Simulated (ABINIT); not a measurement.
## Positron calculation of Al₂Cl (part 1 of 2)

- system: Al₂Cl (P4mm, 3 atoms in the cell)
- method: Kohn-Sham DFT of a periodic cell, LDA-PZ, JTH PAW LDA v2.0, no spin polarisation (ABINIT 10.8.3)

The structure was built on a prototype by a generator; it need not be a known phase.

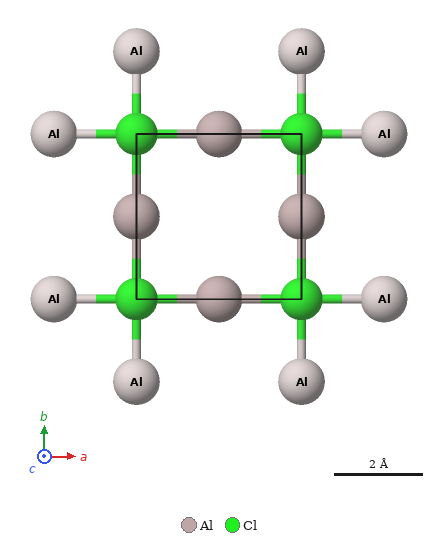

Fig. 1: The structure (ball-and-stick view of the cell of the calculation, along the c axis; neighbours outside the cell are drawn fainter). An atom can appear more than once, as a periodic image. Near neighbours in the periodic cell (some may lie outside the picture): Al has 2 Cl at 1.90 Å; Cl has 4 Al at 1.90 Å.

**The input**
```
# Datasets
ndtset 2

# Pseudopotentials
pp_dirpath "./"
pseudos "Al.LDA_PW-JTH.xml, Cl.LDA_PW-JTH.xml"

# Structure
acell 7.1605014198 7.1605014198 9.008023724
rprim
     1.0000000000     0.0000000000     0.0000000000
     0.0000000000     1.0000000000     0.0000000000
     0.0000000000     0.0000000000     1.0000000000
ntypat 2
znucl 13 17
natom 3
typat 1 1 2
xred
            1/2            0.0   0.3480306200
            0.0            1/2   0.3480306200
            0.0            0.0   0.3848475800

# Plane-wave basis
ecut 25.0
pawecutdg 47.0

# Exchange and correlation
ixc 2

# SCF cycle
nstep 80

# Output
iomode 3
prteig 0
prtebands 0
prtwf 0

# Dataset 1: electrons
kptopt1 1
ngkpt1 5 5 4
nshiftk1 1
shiftk1 0.0 0.0 0.0
nband1 11
occopt1 3
tsmear1 0.00183747
tolvrs1 1.0e-10
prtden1 1

# Dataset 2: positron in the electrons' density
positron2 1
ixcpositron2 11
getden2 1
kptopt2 0
nkpt2 1
kpt2 0.0 0.0 0.0
nband2 1
occopt2 2
occ2 1.0
posocc2 1.0
toldfe2 1.0e-7
nline2 10
nnsclo2 2
optforces2 0
optstress2 0
prtden2 0
```

Launched with:
```bash
abinit run.abi > log 2>&1
```

**Output**
```
.Version 10.8.3 of ABINIT
 DATASET    1 : space group P4 m m (# 99); Bravais tP (primitive tetrag.)
================================================================================
 Values of the parameters that define the memory need for DATASET  1.
     intxc =       0    ionmov =       0      iscf =      17    lmnmax =       8
     lnmax =       4     mgfft =      45  mpssoang =       2    mqgrid =    3001
     natom =       3  nloc_mem =       2    nspden =       1   nspinor =       1
    nsppol =       1      nsym =       8    n1xccc =       1    ntypat =       2
    occopt =       3   xclevel =       1
       mpw =        2776          nfft =       58320          nkpt =          18
 PAW method is used; the additional fine FFT grid is defined by:
   mgfftf=        60    nfftf =    138240
================================================================================
================================================================================

 DATASET    2 : space group P4 m m (# 99); Bravais tP (primitive tetrag.)
================================================================================
 Values of the parameters that define the memory need for DATASET  2.
     intxc =       0    ionmov =       0      iscf =      17    lmnmax =       8
     lnmax =       4     mgfft =      45  mpssoang =       2    mqgrid =    3001
     natom =       3  nloc_mem =       2    nspden =       1   nspinor =       1
    nsppol =       1      nsym =       8    n1xccc =       1    ntypat =       2
    occopt =       2   xclevel =       1
       mpw =        1357          nfft =       58320          nkpt =           1
 PAW method is used; the additional fine FFT grid is defined by:
   mgfftf=        60    nfftf =    138240
================================================================================
================================================================================

--------------------------------------------------------------------------------
------------- Echo of variables that govern the present computation ------------
--------------------------------------------------------------------------------
 -outvars: echo values of preprocessed input variables --------
            acell      7.1605014198E+00  7.1605014198E+00  9.0080237240E+00 Bohr
              amu      2.69815390E+01  3.54527000E+01
             ecut      2.50000000E+01 Hartree
           getden1          0
           getden2          1
              ixc           2
      ixcpositron1          1
      ixcpositron2         11
           jdtset        1    2
           kptopt1          1
           kptopt2          0
         kptrlatt        5    0    0      0    5    0      0    0    4
          kptrlen1     3.58025071E+01
          kptrlen2     3.00000000E+01
            natom           3
            nband1         11
            nband2          1
           ndtset           2
            ngfft          36      36      45
          ngfftdg          48      48      60
             nkpt1         18
             nkpt2          1
            nline1          4
            nline2         10
           nnsclo1          0
           nnsclo2          2
            nstep          80
             nsym           8
           ntypat           2
           occopt1          3
           occopt2          2
        optforces1          2
        optforces2          0
        optstress1          1
        optstress2          0
        pawecutdg      4.70000000E+01 Hartree
         positron1          0
         positron2          1
           prtden1          1
           prtden2          0
        prtebands           0
           prteig           0
            prtwf           0
           shiftk1     0.00000000E+00  0.00000000E+00  0.00000000E+00
           shiftk2     5.00000000E-01  5.00000000E-01  5.00000000E-01
          spgroup          99
           toldfe1     0.00000000E+00 Hartree
           toldfe2     1.00000000E-07 Hartree
           tolvrs1     1.00000000E-10
           tolvrs2     0.00000000E+00
           tsmear1     1.83747000E-03 Hartree
           tsmear2     1.00000000E-02 Hartree
            typat      1  1  2
           useylm           1
           xangst      1.8945870837E+00  0.0000000000E+00  1.6590065823E+00
                       0.0000000000E+00  1.8945870837E+00  1.6590065823E+00
                       0.0000000000E+00  0.0000000000E+00  1.8345071718E+00
            xcart      3.5802507099E+00  0.0000000000E+00  3.1350680816E+00
                       0.0000000000E+00  3.5802507099E+00  3.1350680816E+00
                       0.0000000000E+00  0.0000000000E+00  3.4667161308E+00
             xred      5.0000000000E-01  0.0000000000E+00  3.4803062000E-01
                       0.0000000000E+00  5.0000000000E-01  3.4803062000E-01
                       0.0000000000E+00  0.0000000000E+00  3.8484758000E-01
            znucl       13.00000   17.00000

================================================================================

 chkinp: Checking input parameters for consistency, jdtset=   1.

 chkinp: Checking input parameters for consistency, jdtset=   2.

================================================================================
== DATASET  1 ==================================================================

--- !DatasetInfo
iteration_state: {dtset: 1, }
dimensions: {natom: 3, nkpt: 18, mband: 11, nsppol: 1, nspinor: 1, nspden: 1, mpw: 2776, }
cutoff_energies: {ecut:  25.0, pawecutdg:  47.0, }
electrons: {nelect:   1.30000000E+01, charge:   0.00000000E+00, occopt:   3.00000000E+00, tsmear:   1.83747000E-03, }
meta: {optdriver: 0, ionmov: 0, optcell: 0, iscf: 17, paral_kgb: 0, }
...

 Exchange-correlation functional for the present dataset will be:
  LDA: Perdew-Zunger-Ceperley-Alder - ixc=2
  J.P.Perdew and A.Zunger, PRB 23, 5048 (1981)

 Real(R)+Recip(G) space primitive vectors, cartesian coordinates (Bohr,Bohr^-1):
 R(1)=  7.1605014  0.0000000  0.0000000  G(1)=  0.1396550  0.0000000  0.0000000
 R(2)=  0.0000000  7.1605014  0.0000000  G(2)=  0.0000000  0.1396550  0.0000000
 R(3)=  0.0000000  0.0000000  9.0080237  G(3)=  0.0000000  0.0000000  0.1110121
 Unit cell volume ucvol=  4.6186642E+02 bohr^3
 Angles (23,13,12)=  9.00000000E+01  9.00000000E+01  9.00000000E+01 degrees

 Coarse grid specifications (used for wave-functions):

 getcut: wavevector=  0.0000  0.0000  0.0000  ngfft=  36  36  45
         ecut(hartree)=     25.000   => boxcut(ratio)=   2.17014

 Fine grid specifications (used for densities):

 getcut: wavevector=  0.0000  0.0000  0.0000  ngfft=  48  48  60
         ecut(hartree)=     47.000   => boxcut(ratio)=   2.15828

--- Pseudopotential description ------------------------------------------------
- pspini: atom type   1  psp file is ./Al.LDA_PW-JTH.xml
 Pseudopotential format is: paw10
 basis_size (lnmax)=  4 (lmn_size=  8), orbitals=   0   0   1   1
 Spheres core radius: rc_sph= 1.90363307
 Shapefunction is SIN type: shapef(r)=[sin(pi*r/rshp)/(pi*r/rshp)]**2
 Radius for shape functions =  1.60786206
 Compensation charge density is not taken into account in XC energy/potential

- pspini: atom type   2  psp file is ./Cl.LDA_PW-JTH.xml
 Pseudopotential format is: paw10
 basis_size (lnmax)=  4 (lmn_size=  8), orbitals=   0   0   1   1
 Spheres core radius: rc_sph= 1.80364889
 Shapefunction is SIN type: shapef(r)=[sin(pi*r/rshp)/(pi*r/rshp)]**2
 Radius for shape functions =  1.25423680
 Compensation charge density is not taken into account in XC energy/potential

  -6.31914184E+01                                ecore*ucvol(ha*bohr**3)
--------------------------------------------------------------------------------

================================================================================

--- !BeginCycle
iteration_state: {dtset: 1, }
solver: {iscf: 17, nstep: 80, nline: 4, wfoptalg: 10, }
tolerances: {tolvrs: 1.00E-10, }
...

     iter   Etot(hartree)      deltaE(h)  residm     nres2
 ETOT  1  -19.069050589606    -1.907E+01 3.557E-02 4.968E+00
 ETOT  2  -19.075534220668    -6.484E-03 1.561E-03 3.365E-01
 ETOT  3  -19.074056789328     1.477E-03 7.741E-04 5.409E-02
 ETOT  4  -19.073984943718     7.185E-05 5.196E-04 6.720E-03
 ETOT  5  -19.073979444701     5.499E-06 5.898E-04 9.445E-04
 ETOT  6  -19.073984781845    -5.337E-06 2.547E-04 1.183E-04
 ETOT  7  -19.073985438216    -6.564E-07 1.816E-04 2.430E-05
 ETOT  8  -19.073985657056    -2.188E-07 1.525E-04 1.660E-06
 ETOT  9  -19.073985659465    -2.409E-09 8.949E-05 9.054E-08
 ETOT 10  -19.073985659877    -4.125E-10 6.871E-05 1.663E-08
 ETOT 11  -19.073985659829     4.862E-11 3.675E-05 1.801E-09
 ETOT 12  -19.073985659837    -8.249E-12 2.732E-05 7.089E-10
 ETOT 13  -19.073985659835     2.380E-12 1.404E-05 7.428E-11

 At SCF step   13       nres2   =  7.43E-11 < tolvrs=  1.00E-10 =>converged.

 Cartesian components of stress tensor (hartree/bohr^3)
  sigma(1 1)= -2.47193720E-03  sigma(3 2)=  0.00000000E+00
  sigma(2 2)= -2.47193720E-03  sigma(3 1)=  0.00000000E+00
  sigma(3 3)=  1.29053393E-04  sigma(2 1)=  0.00000000E+00

--- !ResultsGS
iteration_state: {dtset: 1, }
comment   : Summary of ground state results
lattice_vectors:
- [  7.1605014,   0.0000000,   0.0000000, ]
- [  0.0000000,   7.1605014,   0.0000000, ]
- [  0.0000000,   0.0000000,   9.0080237, ]
lattice_lengths: [   7.16050,    7.16050,    9.00802, ]
lattice_angles: [ 90.000,  90.000,  90.000, ] # degrees, (23, 13, 12)
lattice_volume:   4.6186642E+02
convergence: {deltae:  2.380E-12, res2:  7.428E-11, residm:  1.404E-05, diffor: null, }
etotal    :  -1.90739857E+01
entropy   :   0.00000000E+00
fermie    :   1.96791861E-01
cartesian_stress_tensor: # hartree/bohr^3
- [ -2.47193720E-03,   0.00000000E+00,   0.00000000E+00, ]
- [  0.00000000E+00,  -2.47193720E-03,   0.00000000E+00, ]
- [  0.00000000E+00,   0.00000000E+00,   1.29053393E-04, ]
pressure_GPa:   4.7219E+01
xred      :
- [  5.0000E-01,   0.0000E+00,   3.4803E-01, Al]
- [  0.0000E+00,   5.0000E-01,   3.4803E-01, Al]
- [  0.0000E+00,   0.0000E+00,   3.8485E-01, Cl]
cartesian_forces: # hartree/bohr
- [ -0.00000000E+00,  -0.00000000E+00,  -2.99557192E-02, ]
- [ -0.00000000E+00,  -0.00000000E+00,  -2.99557192E-02, ]
- [ -0.00000000E+00,  -0.00000000E+00,   5.99114384E-02, ]
force_length_stats: {min:   2.99557192E-02, max:   5.99114384E-02, mean:   3.99409589E-02, }
...

 Integrated electronic density in atomic spheres:
 ------------------------------------------------
 Atom  Sphere_radius  Integrated_density
    1        1.90363          1.05137068
    2        1.90363          1.05137068
    3        1.80365          4.76544945

================================================================================

 ----iterations are completed or convergence reached----

 Mean square residual over all n,k,spin=   91.669E-09; max=  14.040E-06
 reduced coordinates (array xred) for    3 atoms
       0.500000000000      0.000000000000      0.348030620000
       0.000000000000      0.500000000000      0.348030620000
       0.000000000000      0.000000000000      0.384847580000
 rms dE/dt=  2.2033E-01; max dE/dt=  2.7126E-01; dE/dt below (all hartree)
    1       0.000000000000      0.000000000000      0.271259259054
    2       0.000000000000      0.000000000000      0.271259259054
    3       0.000000000000      0.000000000000     -0.538266228170

 cartesian coordinates (angstrom) at end:
    1      1.89458708371306     0.00000000000000     1.65900658230695
    2      0.00000000000000     1.89458708371306     1.65900658230695
    3      0.00000000000000     0.00000000000000     1.83450717182558
```

The ABINIT run behind this (3 atoms in its input) took 17 s (wall time) on one thread of Arm Neoverse V2. The host was shared with other jobs, which can slow a run.
